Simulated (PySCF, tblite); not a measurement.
**C4H8BBrS: geometry, infrared bands and NMR shifts**

Aim: predict the infrared bands and NMR shifts of C4H8BBrS (`C=C(C)B(Br)SC`).

Programs: tblite 0.8.0 and PySCF 2.14.0, with density-fitted response routines of our own. Each step states its level of theory. These are calculated values for one molecule in the gas phase, unless marked as measured. Atoms are numbered from 0 throughout.

### Step 1. Starting geometry

15 atoms, charge 0, multiplicity 1; geometry from: force field or distance geometry start.

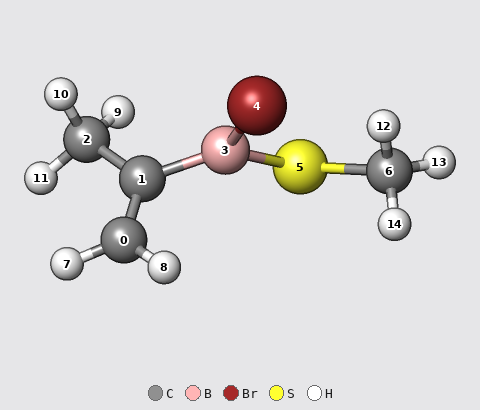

The starting geometry (carbon grey, boron pink, bromine red, sulfur yellow, hydrogen white), atoms numbered; sticks join atoms by distance.

### Step 2. Geometry optimisation with GFN2-xTB

Job settings and geometry (Å):

```
{"job": {"kind": "relax", "xc": "GFN2-xTB", "basis": "xTB"}, "charge": 0, "multiplicity": 1}
C     -1.740900    -1.105200    -0.455600
C     -1.255600     0.011400     0.077000
C     -2.128200     1.173100     0.366100
B      0.278900     0.019200     0.399800
Br     0.953300    -1.165400     1.901500
S      1.546100     0.876500    -0.673400
C      3.097500    -0.083100    -0.471000
H     -2.800600    -1.197700    -0.710800
H     -1.104700    -1.939000    -0.648500
H     -1.507900     2.083800     0.292500
H     -2.459300     1.054900     1.435400
H     -3.034600     1.200000    -0.296600
H      3.115600    -0.358500     0.622000
H      3.988900     0.480000    -0.782300
H      3.047200    -1.042100    -1.006100
```

Command:

```bash
> OMP_NUM_THREADS=1 python probes_run.py task.json out
```

One launch serves the whole session: the jobs run in the order shown.

What it wrote:

```text
step      E/eV     max force
  0    -576.92747    1.571
  1    -577.08612    1.139
  2    -577.19289    0.880
  3    -577.23655    0.645
  4    -577.26939    0.488
  5    -577.28172    0.291
  6    -577.29276    0.304
  7    -577.29993    0.215
  8    -577.30384    0.142
  9    -577.30589    0.104
 10    -577.30868    0.147
 11    -577.31146    0.187
 12    -577.31428    0.162
 13    -577.31710    0.159
 14    -577.32052    0.172
 15    -577.32508    0.215
 16    -577.33127    0.265
 17    -577.33861    0.242
 18    -577.34546    0.218
 19    -577.35082    0.199
 20    -577.35544    0.179
 21    -577.36025    0.176
 22    -577.36537    0.195
 23    -577.36972    0.199
 24    -577.37237    0.128
 25    -577.37402    0.118
 26    -577.37596    0.130
 27    -577.37913    0.174
 28    -577.38349    0.212
 29    -577.38803    0.185
 30    -577.39228    0.163
 31    -577.39682    0.224
 32    -577.40225    0.247
 33    -577.40850    0.324
 34    -577.41536    0.206
 35    -577.42160    0.185
 36    -577.42676    0.166
 37    -577.43129    0.148
 38    -577.43492    0.153
 39    -577.43669    0.125
 40    -577.43815    0.115
 41    -577.43976    0.103
 42    -577.44184    0.106
 43    -577.44422    0.105
 44    -577.44618    0.112
 45    -577.44805    0.149
 46    -577.45030    0.149
 47    -577.45270    0.110
 48    -577.45471    0.116
 49    -577.45638    0.119
 50    -577.45850    0.138
 51    -577.46177    0.185
 52    -577.46648    0.181
 53    -577.47177    0.187
 54    -577.47660    0.250
 55    -577.48089    0.203
 56    -577.48448    0.142
 57    -577.48741    0.123
 58    -577.49004    0.095
 59    -577.49213    0.100
 60    -577.49391    0.119
 61    -577.49516    0.104
 62    -577.49649    0.100
 63    -577.49823    0.114
 64    -577.50136    0.139
 65    -577.50587    0.153
 66    -577.51088    0.179
 67    -577.51556    0.150
 68    -577.51977    0.178
 69    -577.52367    0.192
 70    -577.52736    0.195
 71    -577.53061    0.111
 72    -577.53295    0.099
 73    -577.53452    0.115
 74    -577.53788    0.120
 75    -577.54196    0.139
 76    -577.54472    0.202
 77    -577.54647    0.177
 78    -577.54916    0.145
 79    -577.55124    0.092
 80    -577.55274    0.066
 81    -577.55364    0.068
 82    -577.55410    0.057
 83    -577.55447    0.042
 84    -577.55474    0.036
 85    -577.55490    0.029
 86    -577.55501    0.026
 87    -577.55516    0.029
 88    -577.55536    0.032
 89    -577.55562    0.034
 90    -577.55593    0.037
 91    -577.55628    0.038
 92    -577.55663    0.044
 93    -577.55702    0.059
 94    -577.55736    0.047
 95    -577.55766    0.037
 96    -577.55783    0.036
 97    -577.55808    0.035
 98    -577.55841    0.050
 99    -577.55884    0.055
100    -577.55937    0.059
101    -577.56004    0.089
102    -577.56091    0.106
103    -577.56202    0.105
104    -577.56325    0.103
105    -577.56425    0.072
106    -577.56416    0.140
107    -577.56520    0.083
108    -577.56561    0.059
109    -577.56686    0.084
110    -577.56772    0.096
111    -577.56901    0.068
112    -577.56798    0.269
113    -577.57077    0.079
114    -577.57149    0.064
115    -577.57109    0.244
116    -577.57295    0.052
117    -577.57352    0.044
118    -577.57400    0.171
119    -577.57507    0.051
120    -577.57553    0.055
121    -577.57697    0.080
122    -577.57744    0.072
123    -577.57797    0.056
124    -577.57836    0.042
125    -577.57884    0.056
126    -577.57933    0.054
127    -577.57987    0.051
128    -577.58025    0.035
129    -577.58046    0.030
130    -577.58058    0.027
131    -577.58070    0.022
132    -577.58084    0.022
133    -577.58095    0.025
134    -577.58106    0.026
135    -577.58116    0.026
136    -577.58126    0.023
137    -577.58133    0.019
138    -577.58138    0.012
139    -577.58141    0.011
140    -577.58143    0.012
141    -577.58146    0.015
142    -577.58150    0.017
143    -577.58155    0.019
144    -577.58163    0.032
145    -577.58178    0.051
146    -577.58204    0.066
147    -577.58241    0.063
148    -577.58280    0.036
149    -577.58309    0.035
150    -577.58324    0.024
151    -577.58336    0.026
152    -577.58342    0.023
153    -577.58348    0.026
154    -577.58351    0.016
155    -577.58354    0.012
156    -577.58356    0.011
157    -577.58358    0.013
158    -577.58360    0.014
159    -577.58362    0.014
160    -577.58365    0.014
161    -577.58369    0.023
162    -577.58374    0.032
163    -577.58381    0.030
164    -577.58387    0.018
165    -577.58390    0.010
```

Relaxation path: (not every step is listed)

```
step  energy from step 0 (eV)  largest force (eV/Å)
   0                   0.0000                1.5715
   1                  -0.1587                1.1392
   2                  -0.2654                0.8802
   3                  -0.3091                0.6448
   4                  -0.3419                0.4885
   5                  -0.3542                0.2915
   6                  -0.3653                0.3039
   7                  -0.3725                0.2155
   8                  -0.3764                0.1423
  23                  -0.4423                0.1987
  38                  -0.5075                0.1527
  53                  -0.5443                0.1866
  68                  -0.5923                0.1777
  83                  -0.6270                0.0418
  98                  -0.6309                0.0500
 113                  -0.6433                0.0792
 128                  -0.6528                0.0354
 143                  -0.6541                0.0189
 158                  -0.6561                0.0144
 160                  -0.6562                0.0139
 161                  -0.6562                0.0234
 162                  -0.6563                0.0320
 163                  -0.6563                0.0302
 164                  -0.6564                0.0181
 165                  -0.6564                0.0096
```

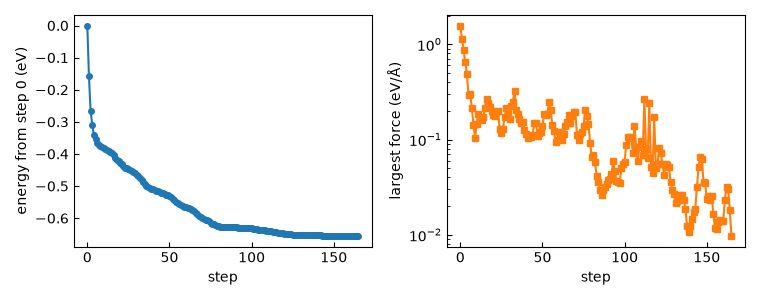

Energy and force, step by step.

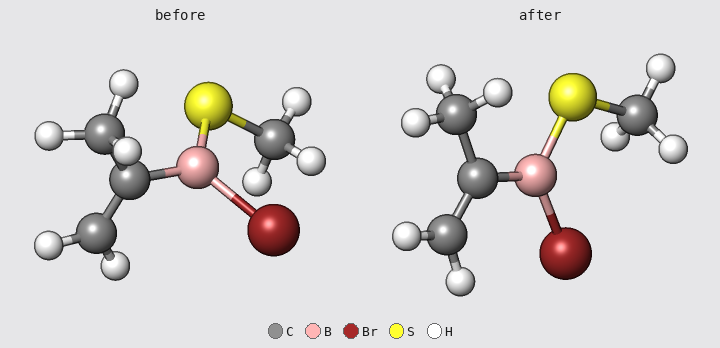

The geometry before (left) and after (right).

Close pairs (by a distance rule), those that changed most:

```
  bond  before (Å)  after (Å)  change (Å)
B3–Br4       2.028      1.899      -0.129
 B3–S5       1.869      1.786      -0.083
C6–H12       1.127      1.086      -0.041
C2–H11       1.123      1.087      -0.036
C2–H10       1.126      1.089      -0.036
 C1–C2       1.481      1.506      +0.024
 C0–H7       1.094      1.078      -0.015
 C2–H9       1.104      1.089      -0.015
```

The next job starts from the end point, and lists it.

### Step 3. Vibrational analysis with GFN2-xTB

Job settings and geometry (Å):

```
{"job": {"kind": "ir", "xc": "GFN2-xTB", "basis": "xTB"}, "charge": 0, "multiplicity": 1}
C     -2.139551    -1.233968     0.013814
C     -1.261372    -0.226458     0.007577
C     -1.757052     1.195463    -0.000042
B      0.277952    -0.462892     0.006105
Br     0.985237    -2.224984     0.026241
S      1.362721     0.955249    -0.014850
C      3.049126     0.255194    -0.005040
H     -3.204203    -1.061843     0.012089
H     -1.833476    -2.267803     0.020548
H     -1.380067     1.717757    -0.878382
H     -1.386559     1.727049     0.875672
H     -2.843249     1.233593    -0.003731
H      3.198536    -0.330813     0.897164
H      3.732249     1.097913    -0.023000
H      3.195295    -0.365466    -0.884289
```

What it wrote:

```text
mode    cm-1     km/mol
  1      34.6      0.13
  2      91.6      3.10
  3     124.4      1.04
  4     138.7      0.37
  5     142.9      0.30
  6     172.2      3.23
  7     249.6     10.84
  8     264.3      0.13
  9     296.7      1.18
 10     376.6      0.61
 11     505.5      1.56
 12     511.5     43.31
 13     665.4      7.91
 14     721.7      6.54
 15     833.7    105.61
 16     919.7     19.50
 17     920.2     40.93
 18     941.5      0.21
 19     969.3      2.45
 20     987.5     55.60
 21    1028.2     33.07
 22    1041.0      0.36
 23    1249.6     18.92
 24    1324.7      1.76
 25    1402.4      6.20
 26    1422.8     13.92
 27    1441.1     12.08
 28    1451.4     14.18
 29    1475.2     10.99
 30    1485.6      6.26
 31    1644.4     21.51
 32    3006.6     19.77
 33    3021.6     18.13
 34    3033.7      4.43
 35    3039.2      3.57
 36    3040.3     24.81
 37    3062.8      4.14
 38    3088.8     18.23
 39    3112.0     49.22
```

The strongest bands and the atoms that carry them (share of the mass-weighted mode):

```
cm⁻¹  km/mol                                 atoms
 512    43.3                      C1 45 %, B3 36 %
 834   105.6                               B3 81 %
 920    40.9             B3 41 %, C2 22 %, C0 11 %
 988    55.6    H7 30 %, B3 23 %, H8 20 %, C0 16 %
1028    33.1  H11 30 %, C2 20 %, H10 17 %, H9 16 %
1644    21.5                      C1 49 %, C0 41 %
3040    24.8                              H11 93 %
3112    49.2                      H8 59 %, H7 31 %
```

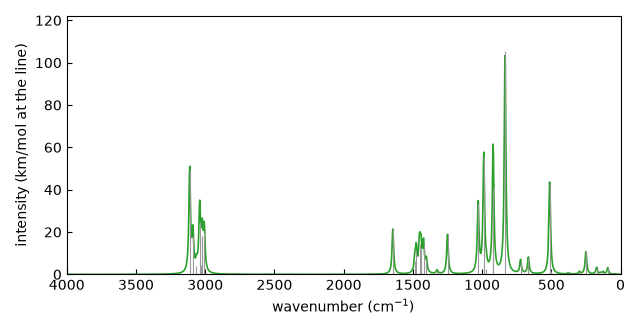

The infrared spectrum from these modes, unscaled. Lines are broadened to a width of 14 cm⁻¹ (Lorentzian).

### Step 4. NMR shieldings: PBE0/pcSseg-1

Settings changed since step 3:

```diff
@@ -1,2 +1,2 @@
-{"job": {"kind": "ir", "xc": "GFN2-xTB", "basis": "xTB"}, "charge": 0, "multiplicity": 1}
+{"job": {"kind": "nmr", "xc": "PBE0", "basis": "pcSseg-1"}, "charge": 0, "multiplicity": 1}
 C     -2.139551    -1.233968     0.013814
```

Level: GIAO PBE0/pcSseg-1 NMR shielding, non-relativistic, gas phase.

What it wrote:

```text
coarse grid: 59328 points
cycle   1  E = -3153.4731545622  dE = -4.987e-01  |g| = 7.568e-01  |ddm| = 3.599e+00
cycle   2  E = -3153.4770983791  dE = -3.944e-03  |g| = 4.797e-01  |ddm| = 6.525e-01
cycle   3  E = -3153.5088385114  dE = -3.174e-02  |g| = 1.320e-01  |ddm| = 4.507e-01
cycle   4  E = -3153.5130005576  dE = -4.162e-03  |g| = 2.150e-02  |ddm| = 1.454e-01
cycle   5  E = -3153.5130925849  dE = -9.203e-05  |g| = 9.589e-03  |ddm| = 2.468e-02
cycle   6  E = -3153.5131158539  dE = -2.327e-05  |g| = 1.959e-03  |ddm| = 9.139e-03
cycle   7  E = -3153.5131167892  dE = -9.353e-07  |g| = 6.413e-04  |ddm| = 2.312e-03
final grid: 123840 points
cycle   8  E = -3153.5131693252  dE =  4.683e-08  |g| = 8.465e-04  |ddm| = 1.808e-03
cycle   9  E = -3153.5131691013  dE =  2.239e-07  |g| = 1.242e-03  |ddm| = 1.925e-03
cycle  10  E = -3153.5131695013  dE = -4.000e-07  |g| = 1.993e-04  |ddm| = 1.195e-03
cycle  11  E = -3153.5131695112  dE = -9.989e-09  |g| = 9.785e-06  |ddm| = 1.546e-04
cycle  12  E = -3153.5131695113  dE = -1.910e-11  |g| = 3.563e-06  |ddm| = 1.212e-05
converged SCF energy = -3153.5131695113

GIAO shielding tensors (ppm)
atom      isotropic    diamagn.    paramagn.     s11        s22        s33       span
  0 C       43.276     252.579    -209.303    -61.174     45.349    145.652    206.826
  1 C       34.141     259.961    -225.820    -80.988      8.587    174.826    255.814
  2 C      161.555     247.182     -85.627    146.367    152.766    185.532     39.165
  3 B       38.498     191.890    -153.392     -8.591     36.001     88.083     96.674
  4 Br    2337.737    3126.582    -788.845   1783.022   2386.080   2844.110   1061.089
  5 S      437.966    1059.826    -621.861    206.970    541.476    565.451    358.481
  6 C      165.298     250.587     -85.290    154.329    160.317    181.247     26.918
  7 H       25.497      30.408      -4.910     23.363     24.418     28.712      5.349
  8 H       25.112      31.771      -6.659     21.801     22.765     30.772      8.971
  9 H       29.449      30.096      -0.647     24.794     29.744     33.807      9.013
 10 H       29.453      30.061      -0.608     24.843     29.656     33.861      9.017
 11 H       29.790      29.782       0.008     25.319     28.600     35.450     10.131
 12 H       29.168      29.936      -0.768     24.048     28.124     35.332     11.283
 13 H       29.403      28.438       0.965     23.596     26.856     37.757     14.160
 14 H       29.154      29.957      -0.803     23.990     28.219     35.254     11.265
```

Run time: 55 s. Hardware: 1 thread of Arm Neoverse N1, shared host; peak memory 0.98 GiB.

Shifts follow as δ = σ(reference) − σ, with reference shieldings (ppm) from runs at the same level and on the same kind of geometry: 1H TMS 31.72, 13C TMS 186.9, 11B BF3·OEt2 100.1, 33S CS2 504, 79Br HBr 2622. The references are single molecules in the gas phase. Atoms listed in one row are averaged.

```
        atoms                              environment  σ (ppm)  δ (ppm)  δ scaled to CDCl3
           C1          fully substituted alkene carbon     34.1    152.8              147.2
           C0                     terminal =CH2 carbon     43.3    143.6              138.3
           C2                    allylic methyl carbon    161.6     25.4               22.8
           C6                methyl carbon bonded to S    165.3     21.6               14.8
           H8       hydrogen on a terminal =CH2 carbon    25.11     6.60               6.33
           H7       hydrogen on a terminal =CH2 carbon    25.50     6.22               5.97
H12, H13, H14  hydrogen on a methyl carbon bonded to S    29.24     2.48               2.44
 H9, H10, H11     hydrogen on an allylic methyl carbon    29.56     2.15               2.14
           B3                 boron bonded to C, Br, S     38.5     61.6                  –
          Br4                      bromine bonded to B     2338      284                  –
           S5                    sulfur bonded to C, B      438       66                  –
```

The scaled column applies a straight-line fit of computed shieldings to shifts measured in CDCl3, with any fitted terms for Cl, Br or S neighbours (root-mean-square error 0.16 ppm for H, 1.9 ppm for C).

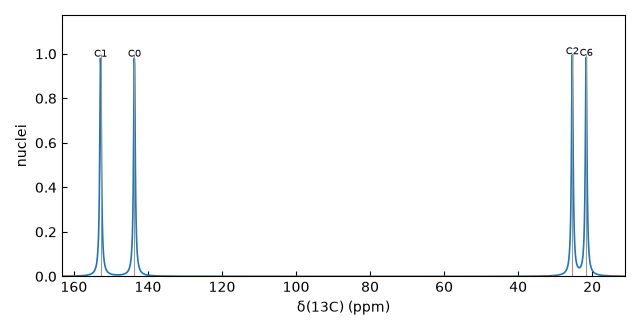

13C lines at the computed shifts, without couplings. Lines are broadened to a width of 0.52 ppm (Lorentzian).

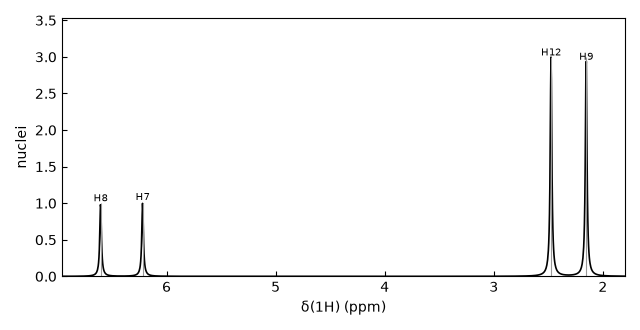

1H lines at the computed shifts, without couplings. Lines are broadened to a width of 0.02 ppm (Lorentzian).

The run also stored atomic charges by several schemes (e):

```
atoms  Mulliken    IAO  Hirshfeld  ESP fit
   C0     -0.08  -0.26      -0.08    -0.44
   C1     -0.56  -0.10      -0.07     0.14
   C2     -0.19  -0.42      -0.12    -0.36
   B3      0.56  -0.07       0.08     0.12
  Br4     -0.26  -0.03      -0.03    -0.10
   S5     -0.18   0.13       0.00    -0.15
   C6     -0.37  -0.50      -0.12    -0.25
```

Hirshfeld charges:

C0 -0.08; C1 -0.07; C2 -0.12; B3 0.08; Br4 -0.03; S5 0.00; C6 -0.12; H7 0.05; H8 0.03; H9 0.04; H10 0.04; H11 0.04; H12 0.04; H13 0.05; H14 0.04

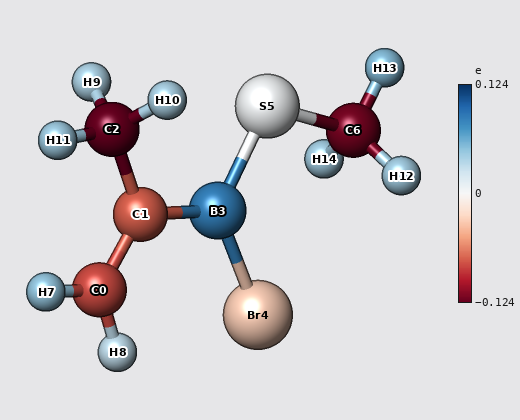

Hirshfeld charges, as colours on the atoms.

Mayer bond orders: C0–C1 1.94, C1–C2 1.06, C1–B3 0.94, B3–Br4 1.03, B3–S5 1.21, S5–C6 1.00.

### Step 5. Outcome

| quantity | value |
| --- | --- |
| strongest single infrared mode (GFN2-xTB) | 834 cm⁻¹, 106 km/mol |
| zero-point energy (GFN2-xTB) | 70.4 kcal/mol |
| 13C shifts against TMS (PBE0/pcSseg-1) | 152.8, 143.6, 25.4, 21.6 ppm |
| 1H shifts against TMS (PBE0/pcSseg-1, means over atoms taken as alike) | 6.60, 6.22, 2.48, 2.15 ppm |
| 11B shifts against BF3·OEt2 (PBE0/pcSseg-1) | 61.6 ppm |
| 79Br shifts against HBr (PBE0/pcSseg-1) | 284 ppm |
| 33S shifts against CS2 (PBE0/pcSseg-1) | 66 ppm |

What this shows: Over 165 steps the energy fell by 0.656 eV; of the close pairs, B3–Br4 changed most, 2.028 to 1.899 Å. No mode is imaginary among the 39: a minimum at this level. The strongest single mode, at 834 cm⁻¹, moves mainly B3. GFN2-xTB is a fitted tight-binding method: band positions and strengths are rough. Its intensities can rank the bands wrongly. The most deshielded carbon is C1 (fully substituted alkene carbon), at 152.8 ppm: the olefinic region. At PBE0/pcSseg-1: The widest tensor belongs to Br4: span 1061 ppm, with a paramagnetic part of -789 ppm. Spin-orbit coupling is left out, which matters for shieldings and couplings at and beside the heavy atoms.
